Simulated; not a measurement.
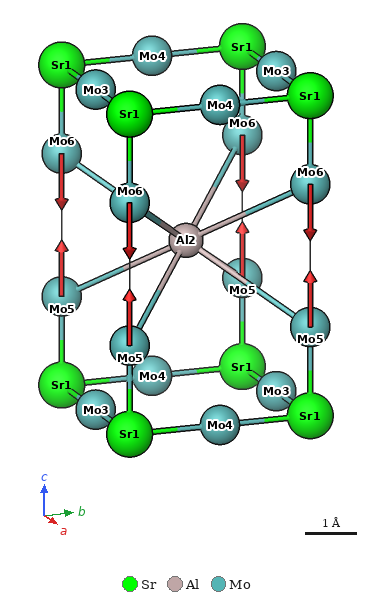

This is a relaxation of crystalline SrAlMo$_{4}$ (built on the RbAlF4 type) (coarse preliminary run). The starting structure is drawn; red arrows show the displacements (the part carried along by the change of the cell is left out), 2 times their true length.

A ball-and-stick model of the cell of the calculation, seen slightly off an axis.

Case: RbAlF4 type (P4/mmm, No. 123).

Level of theory: DFT PBE, scalar-relativistic, plane waves, PAW. Settings: plane-wave cutoff 420 eV; k-point mesh 4 × 4 × 4; occupations gaussian; smearing width 0.1 eV; no spin polarisation; cell and atoms relaxed; force threshold 0.04 eV/Å; at most 70 steps.

Q: Atoms of which element are displaced furthest, and by how much?

A: Molybdenum: up to 0.60 Å, against 0.00 Å for aluminium.

Q: Describe the change and its energy.

A: After 10 accepted moves (13 points after the start) the energy has fallen by 3332 meV per atom. Largest force component: 28 eV/Å at the start, 0.0018 eV/Å at the end. Pressure: 129.04 GPa at the start and −0.12 GPa at the end. The line search rejected the trial step at point 5 of the run, counted from 0. The SCF was repeated twice at an unchanged geometry on a basis and grid sized afresh for the cell, which shifted the energy by 22.9 meV per atom at most. The largest moves relative to the cell, 0.60 Å, are those of Mo5 and Mo6. Mo5 goes along +c. Al and Sr stay in place. The volume changes by +57.9 %, with a = b 3.848 → 4.620 Å (+20.1 %), c 6.632 → 7.265 Å (+9.5 %). Near-neighbour distances that change, for instance: Mo5–Mo6 2.958 → 2.042 Å, Mo3–Mo5 2.660 → 3.486 Å, Sr1–Mo5 1.837 → 2.611 Å, Mo3–Mo4 2.721 → 3.267 Å. New near contacts form, among them: Mo5–Mo6 (2.96 → 2.04 Å). The space group stays P4/mmm (No. 123).

Limits of the set-up: the k-point mesh may be coarse for a cell with partly filled bands.

Cost: the PBE cell relaxation behind this (6 atoms in its input) took 77 s (wall time) on one thread of virtual AMD Turin (Zen 5), with a peak memory of 0.47 GiB. The command was `dft run input.yaml --threads 1 --pin off --max-ram 2560MiB --backend cpu --events-out ev --progress --plain --runs-dir out`. The host was shared, so the time is rough. The program was a development build.
